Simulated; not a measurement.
# Molecular dynamics, with input and output: GeH3SOF (part 1 of 4)

- system: GeH3SOF
- method: RKS PBE0/def2-SVP

It belongs to a series of runs on one base structure; here: dynamics from the highest image of the converged band. Figures and captions count atoms from 1; the log counts them from 0 in places.

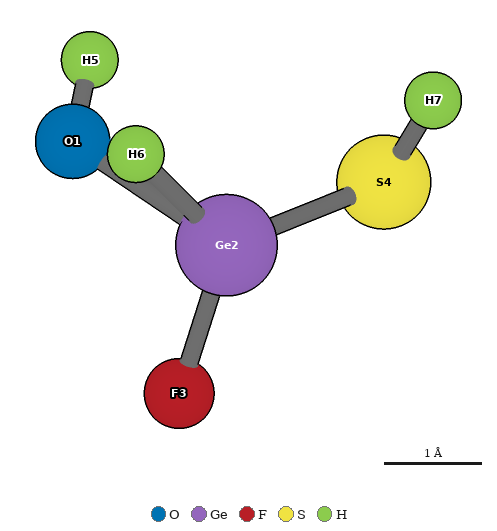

Figure 1. The starting structure (ball-and-stick view, seen at a tilt; atoms are numbered from 1 in the order of the input). Sticks mark near contacts.

### Results in brief

- outcome: finished
- mean temperature over the second half: 1974 K
- trajectory: 200 steps, 100 fs
- ensemble: nve
- temperature in the input: 100.0 K
- time step: 0.5 fs
- potential energy (last step): −72137.3204 eV
- mean-field energy (last step): −72137.3204 eV
- largest force (length of the vector) (last step): 4.170 eV/Å
- hardware: 2 threads of Arm Neoverse V2, 24 GiB of memory available, shared host
- wall time: 5.8 min (CPU time 11 min)
- peak memory: 0.2 GiB

### Remarks

So short a trajectory is not equilibrated.

### Input file
```yaml
crystal:
  periodic: [false, false, false]
  atoms:
    - { symbol: O, position_ang: [-1.143406, 0.433328, 0.936116] }
    - { symbol: Ge, position_ang: [0.593121, -0.277715, 0.405081] }
    - { symbol: F, position_ang: [0.534253, -1.855034, 1.135622] }
    - { symbol: S, position_ang: [0.54218, -0.730042, -1.777883] }
    - { symbol: H, position_ang: [-1.669912, 0.794659, 0.204307] }
    - { symbol: H, position_ang: [0.130455, 1.093377, 1.137338] }
    - { symbol: H, position_ang: [1.074708, 0.473426, -2.086283] }
basis:
  gaussian: { orbitals: def2-SVP }
hamiltonian:
  xc: pbe0
md:
  timestep: 0.5
  n_steps: 200
  ensemble: nve
  temperature: 100.0
  initial_velocities: maxwell_boltzmann
  seed: 11237
```

Command:
```bash
dft run input.yaml --threads 2 --pin off --max-ram 3072MiB --backend cpu --events-out ev --progress --plain --runs-dir out
```

### The program's output
```
Engine: dft, aarch64-unknown-linux-gnu
Functional definition: PBE0
  parameter a = 0.25
  parameter kappa = 0.804
  parameter beta = 0.06672455060314922
  exchange = (1 - a)*pbe_x(kappa = kappa, mu = beta*pi^2/3) + a*exact_x
  correlation = pbe_c(beta = beta)
954 factors; integrals over basis functions are off by at most 2.9e-4 eV
mean field evaluation 1: about -72130.2997 eV, gradient 5.8e1 eV
mean field evaluation 2: about -72099.1431 eV, gradient 1.3e2 eV
mean field evaluation 4: about -72136.1013 eV, gradient 1.1e1 eV
mean field evaluation 8: about -72136.3173 eV, gradient 1.9e-1 eV
mean field evaluation 16: about -72136.3174 eV, gradient 2.6e-5 eV
mean field -72136.31741701 eV, -2650.9607693231 hartree, gradient 2.6e-5 eV, S^2 0.000000; 0 other end points of the search recorded, 0 dependent functions left out
the calculation of the forces begins
reference -72136.31743917 eV, -2650.9607701374 hartree; 34, 34 occupied and 59, 59 virtual orbitals, 954 factors
md step     0: t =     0.00 fs  T =   100.0 K  F+E_penalty+E_count = -72136.31741701 eV  E_kin = 0.064630 eV  conserved = -72136.25278701 eV  (27 SCF iters)
these checks for a lower state are left out or cut short: starts, cluster_reference, orbital_swaps, neighbouring_geometries, increment
954 factors; integrals over basis functions are off by at most 2.9e-4 eV
mean field -72136.31623017 eV, -2650.9607257076 hartree, gradient 1.2e-5 eV, S^2 0.000000; 0 other end points of the search recorded, 0 dependent functions left out
the calculation of the forces begins
reference -72136.31625234 eV, -2650.9607265222 hartree; 34, 34 occupied and 59, 59 virtual orbitals, 954 factors
md step     1: t =     0.50 fs  T =    98.2 K  F+E_penalty+E_count = -72136.31623017 eV  E_kin = 0.063459 eV  conserved = -72136.25277073 eV  (32 SCF iters)
[... from here on the SCF iterations and repeated set-up lines of each step are left out, up to the last step ...]
md step     2: t =     1.00 fs  T =    93.7 K  F+E_penalty+E_count = -72136.31328505 eV  E_kin = 0.060555 eV  conserved = -72136.25273009 eV  (32 SCF iters)
md step     3: t =     1.50 fs  T =    87.5 K  F+E_penalty+E_count = -72136.30922242 eV  E_kin = 0.056543 eV  conserved = -72136.25267958 eV  (32 SCF iters)
md step     4: t =     2.00 fs  T =    80.8 K  F+E_penalty+E_count = -72136.30483734 eV  E_kin = 0.052202 eV  conserved = -72136.25263571 eV  (27 SCF iters)
md step     5: t =     2.50 fs  T =    74.6 K  F+E_penalty+E_count = -72136.30082246 eV  E_kin = 0.048212 eV  conserved = -72136.25261030 eV  (26 SCF iters)
md step     6: t =     3.00 fs  T =    69.6 K  F+E_penalty+E_count = -72136.29758247 eV  E_kin = 0.044976 eV  conserved = -72136.25260680 eV  (26 SCF iters)
md step     7: t =     3.50 fs  T =    65.8 K  F+E_penalty+E_count = -72136.29517610 eV  E_kin = 0.042556 eV  conserved = -72136.25262042 eV  (26 SCF iters)
md step     8: t =     4.00 fs  T =    63.1 K  F+E_penalty+E_count = -72136.29339325 eV  E_kin = 0.040753 eV  conserved = -72136.25263984 eV  (26 SCF iters)
md step     9: t =     4.50 fs  T =    60.8 K  F+E_penalty+E_count = -72136.29193258 eV  E_kin = 0.039280 eV  conserved = -72136.25265228 eV  (26 SCF iters)
md step    10: t =     5.00 fs  T =    58.7 K  F+E_penalty+E_count = -72136.29060014 eV  E_kin = 0.037950 eV  conserved = -72136.25264968 eV  (26 SCF iters)
md step    11: t =     5.50 fs  T =    56.9 K  F+E_penalty+E_count = -72136.28943215 eV  E_kin = 0.036798 eV  conserved = -72136.25263372 eV  (26 SCF iters)
md step    12: t =     6.00 fs  T =    55.8 K  F+E_penalty+E_count = -72136.28866807 eV  E_kin = 0.036052 eV  conserved = -72136.25261573 eV  (26 SCF iters)
md step    13: t =     6.50 fs  T =    55.6 K  F+E_penalty+E_count = -72136.28857604 eV  E_kin = 0.035965 eV  conserved = -72136.25261060 eV  (27 SCF iters)
md step    14: t =     7.00 fs  T =    56.6 K  F+E_penalty+E_count = -72136.28922667 eV  E_kin = 0.036600 eV  conserved = -72136.25262701 eV  (26 SCF iters)
md step    15: t =     7.50 fs  T =    58.3 K  F+E_penalty+E_count = -72136.29036088 eV  E_kin = 0.037700 eV  conserved = -72136.25266110 eV  (26 SCF iters)
md step    16: t =     8.00 fs  T =    60.0 K  F+E_penalty+E_count = -72136.29144866 eV  E_kin = 0.038750 eV  conserved = -72136.25269860 eV  (26 SCF iters)
md step    17: t =     8.50 fs  T =    60.6 K  F+E_penalty+E_count = -72136.29191337 eV  E_kin = 0.039192 eV  conserved = -72136.25272154 eV  (26 SCF iters)
md step    18: t =     9.00 fs  T =    59.9 K  F+E_penalty+E_count = -72136.29140125 eV  E_kin = 0.038681 eV  conserved = -72136.25271984 eV  (26 SCF iters)
md step    19: t =     9.50 fs  T =    57.6 K  F+E_penalty+E_count = -72136.28994669 eV  E_kin = 0.037254 eV  conserved = -72136.25269305 eV  (28 SCF iters)
md step    20: t =    10.00 fs  T =    54.7 K  F+E_penalty+E_count = -72136.28797382 eV  E_kin = 0.035323 eV  conserved = -72136.25265057 eV  (26 SCF iters)
md step    21: t =    10.50 fs  T =    51.9 K  F+E_penalty+E_count = -72136.28615087 eV  E_kin = 0.033546 eV  conserved = -72136.25260454 eV  (26 SCF iters)
md step    22: t =    11.00 fs  T =    50.5 K  F+E_penalty+E_count = -72136.28519066 eV  E_kin = 0.032622 eV  conserved = -72136.25256827 eV  (26 SCF iters)
md step    23: t =    11.50 fs  T =    51.3 K  F+E_penalty+E_count = -72136.28567086 eV  E_kin = 0.033126 eV  conserved = -72136.25254528 eV  (26 SCF iters)
md step    24: t =    12.00 fs  T =    54.8 K  F+E_penalty+E_count = -72136.28796232 eV  E_kin = 0.035430 eV  conserved = -72136.25253275 eV  (27 SCF iters)
md step    25: t =    12.50 fs  T =    61.5 K  F+E_penalty+E_count = -72136.29227337 eV  E_kin = 0.039752 eV  conserved = -72136.25252111 eV  (32 SCF iters)
md step    26: t =    13.00 fs  T =    71.6 K  F+E_penalty+E_count = -72136.29880171 eV  E_kin = 0.046304 eV  conserved = -72136.25249740 eV  (32 SCF iters)
md step    27: t =    13.50 fs  T =    85.9 K  F+E_penalty+E_count = -72136.30793831 eV  E_kin = 0.055488 eV  conserved = -72136.25245031 eV  (31 SCF iters)
md step    28: t =    14.00 fs  T =   105.3 K  F+E_penalty+E_count = -72136.32044222 eV  E_kin = 0.068067 eV  conserved = -72136.25237542 eV  (31 SCF iters)
md step    29: t =    14.50 fs  T =   131.9 K  F+E_penalty+E_count = -72136.33750848 eV  E_kin = 0.085230 eV  conserved = -72136.25227850 eV  (31 SCF iters)
md step    30: t =    15.00 fs  T =   167.9 K  F+E_penalty+E_count = -72136.36069396 eV  E_kin = 0.108527 eV  conserved = -72136.25216717 eV  (31 SCF iters)
md step    31: t =    15.50 fs  T =   216.2 K  F+E_penalty+E_count = -72136.39177539 eV  E_kin = 0.139725 eV  conserved = -72136.25205045 eV  (31 SCF iters)
md step    32: t =    16.00 fs  T =   279.6 K  F+E_penalty+E_count = -72136.43263460 eV  E_kin = 0.180707 eV  conserved = -72136.25192765 eV  (31 SCF iters)
md step    33: t =    16.50 fs  T =   361.3 K  F+E_penalty+E_count = -72136.48528436 eV  E_kin = 0.233490 eV  conserved = -72136.25179423 eV  (31 SCF iters)
md step    34: t =    17.00 fs  T =   464.7 K  F+E_penalty+E_count = -72136.55197059 eV  E_kin = 0.300312 eV  conserved = -72136.25165828 eV  (31 SCF iters)
md step    35: t =    17.50 fs  T =   593.4 K  F+E_penalty+E_count = -72136.63509110 eV  E_kin = 0.383516 eV  conserved = -72136.25157487 eV  (30 SCF iters)
md step    36: t =    18.00 fs  T =   750.1 K  F+E_penalty+E_count = -72136.73644890 eV  E_kin = 0.484760 eV  conserved = -72136.25168899 eV  (30 SCF iters)
md step    37: t =    18.50 fs  T =   933.0 K  F+E_penalty+E_count = -72136.85523812 eV  E_kin = 0.602970 eV  conserved = -72136.25226829 eV  (30 SCF iters)
md step    38: t =    19.00 fs  T =  1130.6 K  F+E_penalty+E_count = -72136.98436982 eV  E_kin = 0.730713 eV  conserved = -72136.25365715 eV  (27 SCF iters)
md step    39: t =    19.50 fs  T =  1315.3 K  F+E_penalty+E_count = -72137.10604892 eV  E_kin = 0.850078 eV  conserved = -72136.25597095 eV  (30 SCF iters)
md step    40: t =    20.00 fs  T =  1443.5 K  F+E_penalty+E_count = -72137.19128247 eV  E_kin = 0.932911 eV  conserved = -72136.25837151 eV  (29 SCF iters)
md step    41: t =    20.50 fs  T =  1477.3 K  F+E_penalty+E_count = -72137.21324880 eV  E_kin = 0.954759 eV  conserved = -72136.25848930 eV  (30 SCF iters)
md step    42: t =    21.00 fs  T =  1432.4 K  F+E_penalty+E_count = -72137.17997568 eV  E_kin = 0.925771 eV  conserved = -72136.25420474 eV  (30 SCF iters)
md step    43: t =    21.50 fs  T =  1406.8 K  F+E_penalty+E_count = -72137.15779840 eV  E_kin = 0.909241 eV  conserved = -72136.24855755 eV  (30 SCF iters)
md step    44: t =    22.00 fs  T =  1509.5 K  F+E_penalty+E_count = -72137.22440987 eV  E_kin = 0.975580 eV  conserved = -72136.24882966 eV  (29 SCF iters)
md step    45: t =    22.50 fs  T =  1732.2 K  F+E_penalty+E_count = -72137.37476855 eV  E_kin = 1.119506 eV  conserved = -72136.25526285 eV  (30 SCF iters)
md step    46: t =    23.00 fs  T =  1947.7 K  F+E_penalty+E_count = -72137.51932092 eV  E_kin = 1.258818 eV  conserved = -72136.26050279 eV  (30 SCF iters)
md step    47: t =    23.50 fs  T =  2041.4 K  F+E_penalty+E_count = -72137.58028477 eV  E_kin = 1.319333 eV  conserved = -72136.26095164 eV  (30 SCF iters)
md step    48: t =    24.00 fs  T =  1991.7 K  F+E_penalty+E_count = -72137.54571414 eV  E_kin = 1.287253 eV  conserved = -72136.25846096 eV  (29 SCF iters)
md step    49: t =    24.50 fs  T =  1846.4 K  F+E_penalty+E_count = -72137.44888794 eV  E_kin = 1.193356 eV  conserved = -72136.25553191 eV  (30 SCF iters)
md step    50: t =    25.00 fs  T =  1670.3 K  F+E_penalty+E_count = -72137.33279049 eV  E_kin = 1.079494 eV  conserved = -72136.25329692 eV  (30 SCF iters)
md step    51: t =    25.50 fs  T =  1516.2 K  F+E_penalty+E_count = -72137.23183021 eV  E_kin = 0.979933 eV  conserved = -72136.25189762 eV  (30 SCF iters)
md step    52: t =    26.00 fs  T =  1419.1 K  F+E_penalty+E_count = -72137.16832132 eV  E_kin = 0.917181 eV  conserved = -72136.25114032 eV  (30 SCF iters)
md step    53: t =    26.50 fs  T =  1398.4 K  F+E_penalty+E_count = -72137.15465094 eV  E_kin = 0.903811 eV  conserved = -72136.25083999 eV  (30 SCF iters)
md step    54: t =    27.00 fs  T =  1461.9 K  F+E_penalty+E_count = -72137.19575967 eV  E_kin = 0.944819 eV  conserved = -72136.25094080 eV  (30 SCF iters)
md step    55: t =    27.50 fs  T =  1606.6 K  F+E_penalty+E_count = -72137.28988213 eV  E_kin = 1.038337 eV  conserved = -72136.25154478 eV  (30 SCF iters)
md step    56: t =    28.00 fs  T =  1816.7 K  F+E_penalty+E_count = -72137.42704070 eV  E_kin = 1.174143 eV  conserved = -72136.25289775 eV  (30 SCF iters)
md step    57: t =    28.50 fs  T =  2058.3 K  F+E_penalty+E_count = -72137.58560417 eV  E_kin = 1.330310 eV  conserved = -72136.25529454 eV  (27 SCF iters)
md step    58: t =    29.00 fs  T =  2274.5 K  F+E_penalty+E_count = -72137.72871239 eV  E_kin = 1.469991 eV  conserved = -72136.25872175 eV  (30 SCF iters)
md step    59: t =    29.50 fs  T =  2389.7 K  F+E_penalty+E_count = -72137.80642445 eV  E_kin = 1.544432 eV  conserved = -72136.26199285 eV  (30 SCF iters)
md step    60: t =    30.00 fs  T =  2342.8 K  F+E_penalty+E_count = -72137.77604528 eV  E_kin = 1.514179 eV  conserved = -72136.26186626 eV  (30 SCF iters)
md step    61: t =    30.50 fs  T =  2157.1 K  F+E_penalty+E_count = -72137.64933611 eV  E_kin = 1.394127 eV  conserved = -72136.25520880 eV  (30 SCF iters)
md step    62: t =    31.00 fs  T =  1983.8 K  F+E_penalty+E_count = -72137.52854554 eV  E_kin = 1.282136 eV  conserved = -72136.24640987 eV  (30 SCF iters)
md step    63: t =    31.50 fs  T =  1996.0 K  F+E_penalty+E_count = -72137.53647559 eV  E_kin = 1.289992 eV  conserved = -72136.24648401 eV  (29 SCF iters)
md step    64: t =    32.00 fs  T =  2192.2 K  F+E_penalty+E_count = -72137.67204245 eV  E_kin = 1.416840 eV  conserved = -72136.25520243 eV  (29 SCF iters)
md step    65: t =    32.50 fs  T =  2400.6 K  F+E_penalty+E_count = -72137.81304149 eV  E_kin = 1.551507 eV  conserved = -72136.26153494 eV  (30 SCF iters)
md step    66: t =    33.00 fs  T =  2475.2 K  F+E_penalty+E_count = -72137.86114455 eV  E_kin = 1.599727 eV  conserved = -72136.26141721 eV  (30 SCF iters)
md step    67: t =    33.50 fs  T =  2397.8 K  F+E_penalty+E_count = -72137.80781445 eV  E_kin = 1.549693 eV  conserved = -72136.25812187 eV  (30 SCF iters)
md step    68: t =    34.00 fs  T =  2230.0 K  F+E_penalty+E_count = -72137.69610778 eV  E_kin = 1.441267 eV  conserved = -72136.25484113 eV  (30 SCF iters)
md step    69: t =    34.50 fs  T =  2044.4 K  F+E_penalty+E_count = -72137.57394737 eV  E_kin = 1.321307 eV  conserved = -72136.25264051 eV  (30 SCF iters)
md step    70: t =    35.00 fs  T =  1893.9 K  F+E_penalty+E_count = -72137.47545874 eV  E_kin = 1.224038 eV  conserved = -72136.25142085 eV  (30 SCF iters)
md step    71: t =    35.50 fs  T =  1809.7 K  F+E_penalty+E_count = -72137.42045166 eV  E_kin = 1.169611 eV  conserved = -72136.25084081 eV  (30 SCF iters)
md step    72: t =    36.00 fs  T =  1807.1 K  F+E_penalty+E_count = -72137.41864511 eV  E_kin = 1.167943 eV  conserved = -72136.25070167 eV  (30 SCF iters)
md step    73: t =    36.50 fs  T =  1889.7 K  F+E_penalty+E_count = -72137.47236872 eV  E_kin = 1.221344 eV  conserved = -72136.25102517 eV  (30 SCF iters)
md step    74: t =    37.00 fs  T =  2048.9 K  F+E_penalty+E_count = -72137.57621868 eV  E_kin = 1.324194 eV  conserved = -72136.25202445 eV  (30 SCF iters)
md step    75: t =    37.50 fs  T =  2259.1 K  F+E_penalty+E_count = -72137.71404637 eV  E_kin = 1.460031 eV  conserved = -72136.25401495 eV  (30 SCF iters)
md step    76: t =    38.00 fs  T =  2472.1 K  F+E_penalty+E_count = -72137.85486525 eV  E_kin = 1.597713 eV  conserved = -72136.25715236 eV  (27 SCF iters)
md step    77: t =    38.50 fs  T =  2617.0 K  F+E_penalty+E_count = -72137.95211619 eV  E_kin = 1.691363 eV  conserved = -72136.26075321 eV  (30 SCF iters)
md step    78: t =    39.00 fs  T =  2621.4 K  F+E_penalty+E_count = -72137.95649988 eV  E_kin = 1.694187 eV  conserved = -72136.26231324 eV  (30 SCF iters)
md step    79: t =    39.50 fs  T =  2469.5 K  F+E_penalty+E_count = -72137.85426854 eV  E_kin = 1.596040 eV  conserved = -72136.25822855 eV  (30 SCF iters)
md step    80: t =    40.00 fs  T =  2265.5 K  F+E_penalty+E_count = -72137.71379556 eV  E_kin = 1.464217 eV  conserved = -72136.24957886 eV  (30 SCF iters)
md step    81: t =    40.50 fs  T =  2188.0 K  F+E_penalty+E_count = -72137.66005865 eV  E_kin = 1.414131 eV  conserved = -72136.24592731 eV  (30 SCF iters)
md step    82: t =    41.00 fs  T =  2308.4 K  F+E_penalty+E_count = -72137.74398410 eV  E_kin = 1.491908 eV  conserved = -72136.25207566 eV  (30 SCF iters)
md step    83: t =    41.50 fs  T =  2508.4 K  F+E_penalty+E_count = -72137.88071525 eV  E_kin = 1.621196 eV  conserved = -72136.25951876 eV  (30 SCF iters)
md step    84: t =    42.00 fs  T =  2626.6 K  F+E_penalty+E_count = -72137.95901139 eV  E_kin = 1.697582 eV  conserved = -72136.26142905 eV  (30 SCF iters)
md step    85: t =    42.50 fs  T =  2601.4 K  F+E_penalty+E_count = -72137.94054182 eV  E_kin = 1.681295 eV  conserved = -72136.25924663 eV  (30 SCF iters)
md step    86: t =    43.00 fs  T =  2465.6 K  F+E_penalty+E_count = -72137.84971218 eV  E_kin = 1.593490 eV  conserved = -72136.25622250 eV  (30 SCF iters)
md step    87: t =    43.50 fs  T =  2282.2 K  F+E_penalty+E_count = -72137.72884050 eV  E_kin = 1.475006 eV  conserved = -72136.25383432 eV  (30 SCF iters)
md step    88: t =    44.00 fs  T =  2107.0 K  F+E_penalty+E_count = -72137.61399094 eV  E_kin = 1.361751 eV  conserved = -72136.25223969 eV  (30 SCF iters)
md step    89: t =    44.50 fs  T =  1979.1 K  F+E_penalty+E_count = -72137.53036495 eV  E_kin = 1.279123 eV  conserved = -72136.25124173 eV  (30 SCF iters)
md step    90: t =    45.00 fs  T =  1923.9 K  F+E_penalty+E_count = -72137.49411917 eV  E_kin = 1.243407 eV  conserved = -72136.25071257 eV  (30 SCF iters)
md step    91: t =    45.50 fs  T =  1954.4 K  F+E_penalty+E_count = -72137.51382722 eV  E_kin = 1.263154 eV  conserved = -72136.25067333 eV  (31 SCF iters)
md step    92: t =    46.00 fs  T =  2071.3 K  F+E_penalty+E_count = -72137.58997411 eV  E_kin = 1.338695 eV  conserved = -72136.25127908 eV  (30 SCF iters)
md step    93: t =    46.50 fs  T =  2258.8 K  F+E_penalty+E_count = -72137.71261381 eV  E_kin = 1.459831 eV  conserved = -72136.25278252 eV  (30 SCF iters)
md step    94: t =    47.00 fs  T =  2479.5 K  F+E_penalty+E_count = -72137.85790010 eV  E_kin = 1.602491 eV  conserved = -72136.25540874 eV  (28 SCF iters)
md step    95: t =    47.50 fs  T =  2671.8 K  F+E_penalty+E_count = -72137.98575473 eV  E_kin = 1.726807 eV  conserved = -72136.25894759 eV  (30 SCF iters)
md step    96: t =    48.00 fs  T =  2759.2 K  F+E_penalty+E_count = -72138.04516451 eV  E_kin = 1.783266 eV  conserved = -72136.26189821 eV  (30 SCF iters)
md step    97: t =    48.50 fs  T =  2689.1 K  F+E_penalty+E_count = -72137.99892932 eV  E_kin = 1.737979 eV  conserved = -72136.26095053 eV  (30 SCF iters)
md step    98: t =    49.00 fs  T =  2501.5 K  F+E_penalty+E_count = -72137.87065167 eV  E_kin = 1.616725 eV  conserved = -72136.25392679 eV  (30 SCF iters)
md step    99: t =    49.50 fs  T =  2352.1 K  F+E_penalty+E_count = -72137.76658320 eV  E_kin = 1.520130 eV  conserved = -72136.24645277 eV  (30 SCF iters)
md step   100: t =    50.00 fs  T =  2387.4 K  F+E_penalty+E_count = -72137.79100151 eV  E_kin = 1.542953 eV  conserved = -72136.24804845 eV  (30 SCF iters)
md step   101: t =    50.50 fs  T =  2577.3 K  F+E_penalty+E_count = -72137.92201547 eV  E_kin = 1.665710 eV  conserved = -72136.25630588 eV  (30 SCF iters)
md step   102: t =    51.00 fs  T =  2755.0 K  F+E_penalty+E_count = -72138.04201745 eV  E_kin = 1.780570 eV  conserved = -72136.26144778 eV  (30 SCF iters)
md step   103: t =    51.50 fs  T =  2797.1 K  F+E_penalty+E_count = -72138.06876405 eV  E_kin = 1.807772 eV  conserved = -72136.26099181 eV  (30 SCF iters)
```
